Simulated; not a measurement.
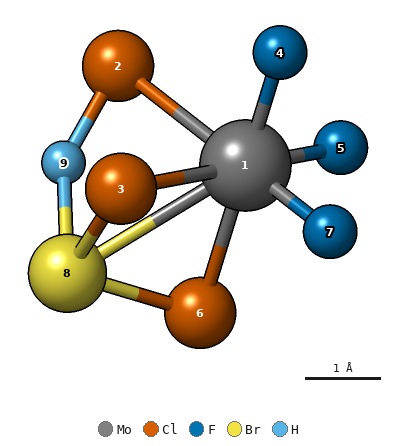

Figure 1. The starting structure (ball-and-stick view, seen at a tilt; atoms are numbered from 1 in the order of the input). Sticks mark near contacts. Bond lengths as drawn: Br–Cl 2.07 to 2.16 Å, Br–H 1.75 Å, Br–Mo 2.79 Å, Cl–H 1.57 Å, Cl–Mo 2.31 to 2.66 Å and F–Mo 1.77 Å.

Run report: MoHBrCl₃F₃, geometry relaxation (part 1 of 2)

MoHBrCl₃F₃, computed with RHF/def2-SVP.

The input holds or restrains some coordinates. It belongs to a series of runs on one base structure; here: pulled along the bonds that form and break, towards end A. Figures and captions count atoms from 1; the log counts them from 0 in places.

### Input
```yaml
crystal:
  periodic: [false, false, false]
  atoms:
    - { symbol: Mo, position_ang: [0.0, 0.0, 0.0] }
    - { symbol: Cl, position_ang: [0.0, 0.0, 2.66] }
    - { symbol: Cl, position_ang: [2.31, 0.0, 0.0] }
    - { symbol: F, position_ang: [0.0, 1.77, 0.0] }
    - { symbol: F, position_ang: [-1.77, 0.0, 0.0] }
    - { symbol: Cl, position_ang: [0.0, -2.31, 0.0] }
    - { symbol: F, position_ang: [0.0, 0.0, -1.77] }
    - { symbol: Br, position_ang: [1.8274, -1.9159, 0.8797] }
    - { symbol: H, position_ang: [1.0322, -1.0821, 2.1967] }
basis:
  gaussian: { orbitals: def2-SVP }
hamiltonian:
  xc: hf
relax:
  f_tol: 0.15
  max_steps: 25
  restrain:
    - { distance: [0, 7], at: 3.69, k: 30.0 }
    - { distance: [8, 1], at: 2.57, k: 30.0 }
    - { distance: [0, 1], at: 2.31, k: 30.0 }
    - { distance: [8, 7], at: 1.55, k: 30.0 }
output:
  orbitals: {}
```

Run on 4 threads of Arm Neoverse V2, 24 GiB of memory available, shared host.

Launched with:
```bash
dft run input.yaml --threads 4 --pin off --max-ram 5120MiB --backend cpu --events-out ev --progress --plain --runs-dir out
```

### Log
```
The last accepted step is kept in [file] (removed where the run ends without a failure and the disk answers)
Engine: dft, aarch64-unknown-linux-gnu
Functional definition: HF
  exchange = exact_x
  correlation = 0
1672 factors; integrals over basis functions are off by at most 2.8e-4 eV
mean field evaluation 1: about -117433.3376 eV, gradient 6.7e1 eV
mean field evaluation 2: about -117433.7165 eV, gradient 6.7e1 eV
mean field evaluation 4: about -117441.4762 eV, gradient 2.7e1 eV
mean field evaluation 8: about -117445.2179 eV, gradient 3.1e0 eV
mean field evaluation 16: about -117445.7421 eV, gradient 4.1e0 eV
mean field evaluation 32: about -117419.9333 eV, gradient 5.3e1 eV
mean field evaluation 64: about -117443.3410 eV, gradient 3.2e1 eV
mean field evaluation 96: about -117445.4085 eV, gradient 5.4e-1 eV
mean field evaluation 128: about -117435.1955 eV, gradient 2.2e1 eV
mean field evaluation 160: about -117438.8068 eV, gradient 2.2e1 eV
mean field evaluation 192: about -117445.5314 eV, gradient 1.4e0 eV
mean field evaluation 224: about -117427.1089 eV, gradient 5.9e1 eV
mean field evaluation 256: about -117445.5383 eV, gradient 2.6e0 eV
mean field evaluation 288: about -117440.7934 eV, gradient 2.1e1 eV
mean field evaluation 320: about -117425.3839 eV, gradient 6.3e1 eV
mean field evaluation 352: about -117431.9302 eV, gradient 1.6e1 eV
mean field -117445.98566326 eV, -4316.0603653766 hartree, gradient 1.6e-5 eV, S^2 0.000000; 2 other end points of the search recorded, 0 dependent functions left out
the calculation of the forces begins
reference -117445.98566326 eV, -4316.0603653766 hartree; 64, 64 occupied and 100, 100 virtual orbitals, 1672 factors
relax step   1: F+E_penalty+E_count = -117445.98566326 eV  Δ(F+E_penalty+E_count) = +0.000e0 eV  max|allowed force component| = 1.169e1 eV/Å  E_restraint = 29.72058444 eV  max|allowed force component, restraints' pulls added| = 2.737e1 eV/Å  Δτ_max = 0.0000 Å  (505 SCF iters, accepted)
  distance Mo 0 - Br 7 = 2.7900 Å
  distance H 8 - Cl 1 = 1.5656 Å
  distance Mo 0 - Cl 1 = 2.6600 Å
  distance H 8 - Br 7 = 1.7499 Å
these checks for a lower state are left out or cut short: starts, cluster_reference, orbital_swaps, neighbouring_geometries, increment
1672 factors; integrals over basis functions are off by at most 2.4e-4 eV
mean field -117448.75914845 eV, -4316.1622890772 hartree, gradient 2.4e-5 eV, S^2 0.000000; 0 other end points of the search recorded, 0 dependent functions left out
[... from here on the field's lines of each further geometry are left out, up to the last ...]
relax step   2: F+E_penalty+E_count = -117448.75914845 eV  Δ(F+E_penalty+E_count) = -2.773e0 eV  max|allowed force component| = 7.608e0 eV/Å  E_restraint = 15.29901488 eV  max|allowed force component, restraints' pulls added| = 1.806e1 eV/Å  Δτ_max = 0.1997 Å  (106 SCF iters, accepted)
relax step   3: F+E_penalty+E_count = -117450.20895615 eV  Δ(F+E_penalty+E_count) = -1.450e0 eV  max|allowed force component| = 4.963e0 eV/Å  E_restraint = 4.82037839 eV  max|allowed force component, restraints' pulls added| = 9.918e0 eV/Å  Δτ_max = 0.1949 Å  (90 SCF iters, accepted)
relax step   4: F+E_penalty+E_count = -117451.23856890 eV  Δ(F+E_penalty+E_count) = -1.030e0 eV  max|allowed force component| = 2.225e0 eV/Å  E_restraint = 0.40258731 eV  max|allowed force component, restraints' pulls added| = 3.886e0 eV/Å  Δτ_max = 0.1942 Å  (93 SCF iters, accepted)
relax step   5: F+E_penalty+E_count = -117452.10422817 eV  Δ(F+E_penalty+E_count) = -8.657e-1 eV  max|allowed force component| = 1.833e0 eV/Å  E_restraint = 0.10807844 eV  max|allowed force component, restraints' pulls added| = 1.424e0 eV/Å  Δτ_max = 0.1946 Å  (91 SCF iters, accepted)
relax step   6: F+E_penalty+E_count = -117452.38019895 eV  Δ(F+E_penalty+E_count) = -2.760e-1 eV  max|allowed force component| = 2.516e0 eV/Å  E_restraint = 0.15840204 eV  max|allowed force component, restraints' pulls added| = 1.098e0 eV/Å  Δτ_max = 0.1948 Å  (88 SCF iters, accepted)
relax step   7: F+E_penalty+E_count = -117452.47370905 eV  Δ(F+E_penalty+E_count) = -9.351e-2 eV  max|allowed force component| = 1.916e0 eV/Å  E_restraint = 0.13599831 eV  max|allowed force component, restraints' pulls added| = 4.703e-1 eV/Å  Δτ_max = 0.1791 Å  (86 SCF iters, accepted)
relax step   8: F+E_penalty+E_count = -117452.54396754 eV  Δ(F+E_penalty+E_count) = -7.026e-2 eV  max|allowed force component| = 1.778e0 eV/Å  E_restraint = 0.10916332 eV  max|allowed force component, restraints' pulls added| = 3.214e-1 eV/Å  Δτ_max = 0.1946 Å  (84 SCF iters, accepted)
relax step   9: F+E_penalty+E_count = -117452.63048249 eV  Δ(F+E_penalty+E_count) = -8.651e-2 eV  max|allowed force component| = 1.681e0 eV/Å  E_restraint = 0.10076217 eV  max|allowed force component, restraints' pulls added| = 5.018e-1 eV/Å  Δτ_max = 0.1954 Å  (81 SCF iters, accepted)
relax step  10: F+E_penalty+E_count = -117452.71956871 eV  Δ(F+E_penalty+E_count) = -8.909e-2 eV  max|allowed force component| = 1.542e0 eV/Å  E_restraint = 0.07897007 eV  max|allowed force component, restraints' pulls added| = 8.723e-1 eV/Å  Δτ_max = 0.1953 Å  (82 SCF iters, accepted)
relax step  11: F+E_penalty+E_count = -117452.84233061 eV  Δ(F+E_penalty+E_count) = -1.228e-1 eV  max|allowed force component| = 1.492e0 eV/Å  E_restraint = 0.06386087 eV  max|allowed force component, restraints' pulls added| = 9.175e-1 eV/Å  Δτ_max = 0.1953 Å  (82 SCF iters, accepted)
relax step  12: F+E_penalty+E_count = -117452.98590057 eV  Δ(F+E_penalty+E_count) = -1.436e-1 eV  max|allowed force component| = 1.376e0 eV/Å  E_restraint = 0.06265894 eV  max|allowed force component, restraints' pulls added| = 5.832e-1 eV/Å  Δτ_max = 0.1954 Å  (82 SCF iters, accepted)
relax step  13: F+E_penalty+E_count = -117453.13641457 eV  Δ(F+E_penalty+E_count) = -1.505e-1 eV  max|allowed force component| = 1.428e0 eV/Å  E_restraint = 0.05992639 eV  max|allowed force component, restraints' pulls added| = 6.940e-1 eV/Å  Δτ_max = 0.1958 Å  (81 SCF iters, accepted)
relax step  14: F+E_penalty+E_count = -117453.27421494 eV  Δ(F+E_penalty+E_count) = -1.378e-1 eV  max|allowed force component| = 1.442e0 eV/Å  E_restraint = 0.06287130 eV  max|allowed force component, restraints' pulls added| = 3.954e-1 eV/Å  Δτ_max = 0.1968 Å  (82 SCF iters, accepted)
relax step  15: F+E_penalty+E_count = -117453.38807901 eV  Δ(F+E_penalty+E_count) = -1.139e-1 eV  max|allowed force component| = 1.601e0 eV/Å  E_restraint = 0.05996812 eV  max|allowed force component, restraints' pulls added| = 3.797e-1 eV/Å  Δτ_max = 0.1923 Å  (84 SCF iters, accepted)
relax step  16: F+E_penalty+E_count = -117453.47103911 eV  Δ(F+E_penalty+E_count) = -8.296e-2 eV  max|allowed force component| = 1.888e0 eV/Å  E_restraint = 0.06389978 eV  max|allowed force component, restraints' pulls added| = 4.555e-1 eV/Å  Δτ_max = 0.1924 Å  (87 SCF iters, accepted)
relax step  17: F+E_penalty+E_count = -117453.53798670 eV  Δ(F+E_penalty+E_count) = -6.695e-2 eV  max|allowed force component| = 1.544e0 eV/Å  E_restraint = 0.07275405 eV  max|allowed force component, restraints' pulls added| = 3.807e-1 eV/Å  Δτ_max = 0.1906 Å  (76 SCF iters, accepted)
relax step  18: F+E_penalty+E_count = -117453.59363111 eV  Δ(F+E_penalty+E_count) = -5.564e-2 eV  max|allowed force component| = 1.813e0 eV/Å  E_restraint = 0.07514452 eV  max|allowed force component, restraints' pulls added| = 2.968e-1 eV/Å  Δτ_max = 0.1951 Å  (83 SCF iters, accepted)
relax step  19: F+E_penalty+E_count = -117453.61673908 eV  Δ(F+E_penalty+E_count) = -2.311e-2 eV  max|allowed force component| = 1.441e0 eV/Å  E_restraint = 0.07926947 eV  max|allowed force component, restraints' pulls added| = 4.656e-1 eV/Å  Δτ_max = 0.2000 Å  (86 SCF iters, accepted)
the calculation of the forces begins
reference -117453.63304381 eV, -4316.3414014281 hartree; 64, 64 occupied and 100, 100 virtual orbitals, 1674 factors
relax step  20: F+E_penalty+E_count = -117453.63304381 eV  Δ(F+E_penalty+E_count) = -1.630e-2 eV  max|allowed force component| = 1.486e0 eV/Å  E_restraint = 0.08351447 eV  max|allowed force component, restraints' pulls added| = 1.005e-1 eV/Å  Δτ_max = 0.0631 Å  (83 SCF iters, accepted)
  distance Mo 0 - Br 7 = 3.7073 Å
  distance H 8 - Cl 1 = 2.5502 Å
  distance Mo 0 - Cl 1 = 2.3604 Å
  distance H 8 - Br 7 = 1.5017 Å
1674 factors; integrals over basis functions are off by at most 5.8e-4 eV
mean field evaluation 544: about -117442.6339 eV, gradient 6.4e1 eV
mean field evaluation 576: about -117438.6679 eV, gradient 1.7e1 eV
mean field evaluation 608: about -117437.1284 eV, gradient 3.8e1 eV
mean field evaluation 640: about -117429.6693 eV, gradient 1.2e1 eV
```

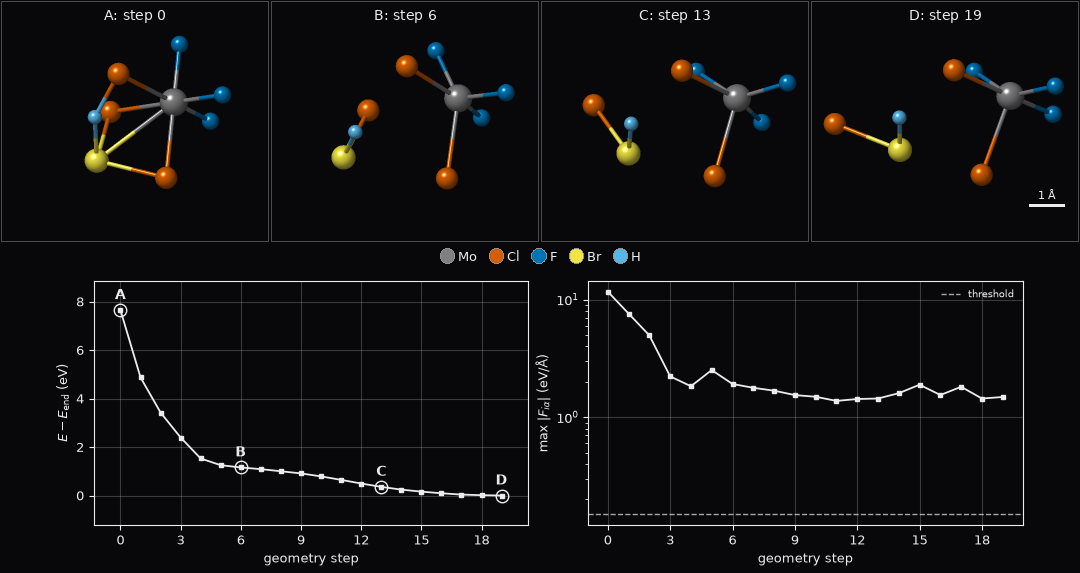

Figure 2. Frames of the restrained relaxation (ball-and-stick view, seen at a tilt) above the curves, on which the letters mark them (the first geometry is step 0 here and step 1 in the log).

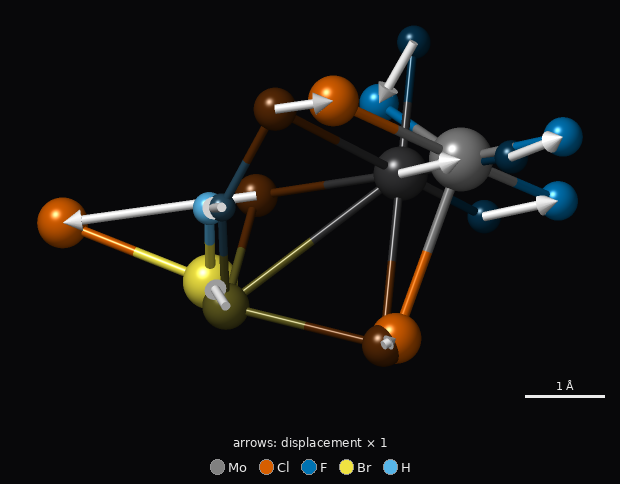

Figure 3. Start (faint) and end (solid) with the displacements as white arrows, at true length (ball-and-stick view, seen at a tilt). The two geometries are laid on each other by the best rigid fit. Over 19 geometry steps the energy falls by 7.647 eV. Largest force component: 12 eV/Å at the start, 1.5 eV/Å at the end. The largest move after the best rigid fit is that of Cl6, 2.49 Å. By element the largest moves are Cl 2.49 Å, F 1.07 Å, Mo 0.94 Å, Br 0.76 Å, H 0.72 Å. Distances before and after: Mo1–Cl6 2.310 → 5.478 Å, Cl2–H9 1.566 → 2.550 Å, Mo1–Br8 2.790 → 3.707 Å, Cl3–Br8 2.163 → 2.750 Å. Bonds break: Cl2–H9 (1.57 → 2.55 Å), Mo1–Br8 (2.79 → 3.71 Å), Mo1–Cl6 (2.31 → 5.48 Å). Among the angles that change: Cl3–Mo1–F5 180.0° → 102.0°, F4–Mo1–F5 90.0° → 146.8°, Cl3–Mo1–F4 90.0° → 111.1°. (Atoms are counted from 1 in the order of the input.)

```
mean field -117453.63304381 eV, -4316.3414014281 hartree, gradient 2.4e-5 eV, S^2 0.000000; 1 other end points of the search recorded, 0 dependent functions left out
the calculation of the forces begins
reference -117453.63304381 eV, -4316.3414014281 hartree; 64, 64 occupied and 100, 100 virtual orbitals, 1674 factors
Total energy: -117453.63304381 eV, -4316.3414014281 hartree
Atom 0 at    -0.026163     0.952042    -0.027490 Å, force     0.015518     0.624601    -1.485673 eV/Å
Atom 1 at    -0.222373     0.645373     2.304703 Å, force     0.089766    -0.739386     1.363973 eV/Å
Atom 2 at     2.222243     0.052305    -0.025415 Å, force    -0.049287     0.015847     0.002408 eV/Å
Atom 3 at    -0.011326     2.736571     0.202815 Å, force    -0.027534     0.009467    -0.027335 eV/Å
Atom 4 at    -1.040082    -0.555394    -0.239611 Å, force    -0.006232     0.027458    -0.015090 eV/Å
Atom 5 at     0.418158    -4.346567     1.290838 Å, force     0.029222     0.056132    -0.005393 eV/Å
Atom 6 at     0.031615     1.086010    -1.935593 Å, force     0.009455     0.010046    -0.048396 eV/Å
Atom 7 at     1.289628    -2.452075     0.624185 Å, force    -0.394261     0.218960     1.188072 eV/Å
Atom 8 at     0.737899    -1.656265     1.771968 Å, force     0.333354    -0.223125    -0.972566 eV/Å
Dipole moment:     0.388267    -1.717097     0.545323 e Å
```

### Trajectory as extended XYZ (Å, eV, eV/Å), 20 frames, from step=1 to step=20
```
9
Properties=species:S:1:pos:R:3:forces:R:3 step=1 energy=-117445.98566
Mo    0.0000    0.0000    0.0000   -2.1338   4.2821  -0.2263
Cl    0.0000    0.0000    2.6600    1.4079  -1.5955  -0.5216
Cl    2.3100    0.0000    0.0000    5.7791  10.5265  -3.8499
F     0.0000    1.7700    0.0000    0.3916   3.6944   0.5589
F    -1.7700    0.0000    0.0000   -3.1749  -0.8292   1.0226
Cl    0.0000   -2.3100    0.0000   -3.9395  -5.7354  -0.9849
F     0.0000    0.0000   -1.7700    0.6848  -0.6195  -2.9753
Br    1.8274   -1.9159    0.8797    2.7270 -11.6869   5.7933
H     1.0322   -1.0821    2.1967   -1.7422   1.9634   1.1833
9
Properties=species:S:1:pos:R:3:forces:R:3 step=2 energy=-117448.75915
Mo   -0.0791    0.0956    0.0160    1.5039   0.2494   0.5847
Cl   -0.0857    0.0889    2.6273    1.4122  -1.5872  -0.4990
Cl    2.3398    0.0569   -0.0173    1.9965   6.2585  -2.6600
F     0.0003    1.8183    0.0032    0.5712   5.3673   0.1800
F    -1.8105   -0.0039    0.0072   -3.9877  -1.1392   0.6584
Cl   -0.0172   -2.3416    0.0001    0.5567  -2.7032   0.2028
F     0.0042   -0.0035   -1.7825    0.2015  -0.2546  -2.4626
Br    1.9213   -2.0684    0.9681   -1.1888  -7.6083   3.5361
H     1.1266   -1.1803    2.1443   -1.0654   1.4175   0.4595
9
Properties=species:S:1:pos:R:3:forces:R:3 step=3 energy=-117450.20896
Mo   -0.1376    0.1861    0.0599    2.3562  -0.6636  -0.6236
Cl   -0.1987    0.2068    2.5747    0.8720  -1.0416  -0.0751
Cl    2.3365    0.1037   -0.0459    0.4723   2.7011  -1.1265
F     0.0097    1.8967    0.0018    0.7358   4.9633   0.0431
F    -1.8600   -0.0233    0.0134   -3.5654  -1.4067   0.2895
Cl    0.0204   -2.3561    0.0049    1.2200  -1.6150   0.3108
F     0.0010   -0.0021   -1.7965   -0.3154  -0.0160  -0.8320
Br    1.9719   -2.2372    1.0514   -1.7953  -3.2246   2.2068
H     1.2564   -1.3127    2.1026    0.0198   0.3030  -0.1931
9
Properties=species:S:1:pos:R:3:forces:R:3 step=4 energy=-117451.23857
Mo   -0.1724    0.2908    0.0846    1.2633   0.8253  -1.6867
Cl   -0.3002    0.3125    2.4818    0.4789  -0.7113   0.8385
Cl    2.3246    0.1302   -0.0572   -0.1623   1.1098  -0.3025
F     0.0369    2.0321   -0.0007    0.4468   2.2250   0.1044
F    -1.9260   -0.0826    0.0176   -1.1292  -1.1485   0.0442
Cl    0.0690   -2.3866    0.0083    1.2164  -1.0596   0.4280
F    -0.0305    0.0086   -1.8000   -0.6071  -0.0186  -0.1686
Br    2.0013   -2.3967    1.1179   -1.7795  -1.1686   1.0724
H     1.3969   -1.4463    2.1142    0.2728  -0.0535  -0.3297
```

The run behind this (9 atoms in its input) needed 2.3 min on 4 threads of Arm Neoverse V2. The machine was shared, and the program was a development build.
